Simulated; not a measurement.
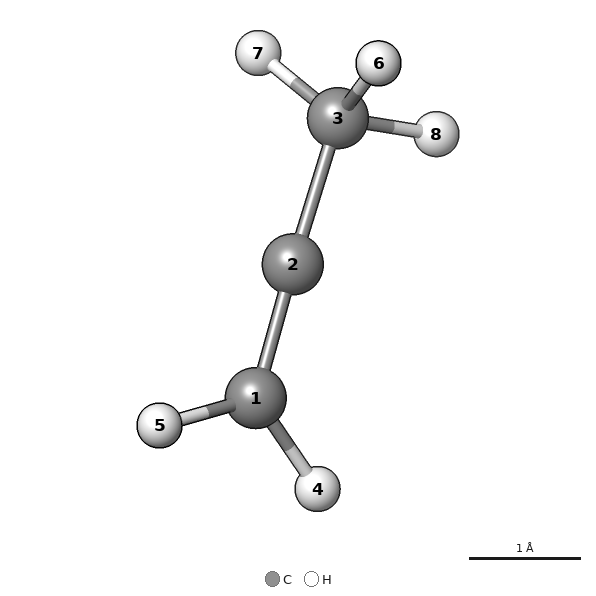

The view is orthographic, and the bar gives the scale. Charge +1, singlet. The geometry was computed by an optimisation with PBE0-D4/def2-TZVP. No frequency run is at hand to confirm it as a minimum.

Write Cartesian coordinates in Å in the frame of the picture: x to the right, y up, z towards the viewer, origin at the mean of the atomic positions.

```xyz
8
C3H5
C   -0.44  -1.40   0.23
C   -0.11  -0.19   0.07
C    0.30   1.13  -0.15
H    0.12  -2.22  -0.23
H   -1.31  -1.65   0.85
H    0.67   1.62   0.76
H   -0.42   1.72  -0.73
H    1.19   0.98  -0.81
```

The PBE0-D4/def2-TZVP run behind this (8 atoms in its input) took 13 s of wall time on 2 threads of Arm Neoverse V2. The host was shared with other jobs. The program was a development build.
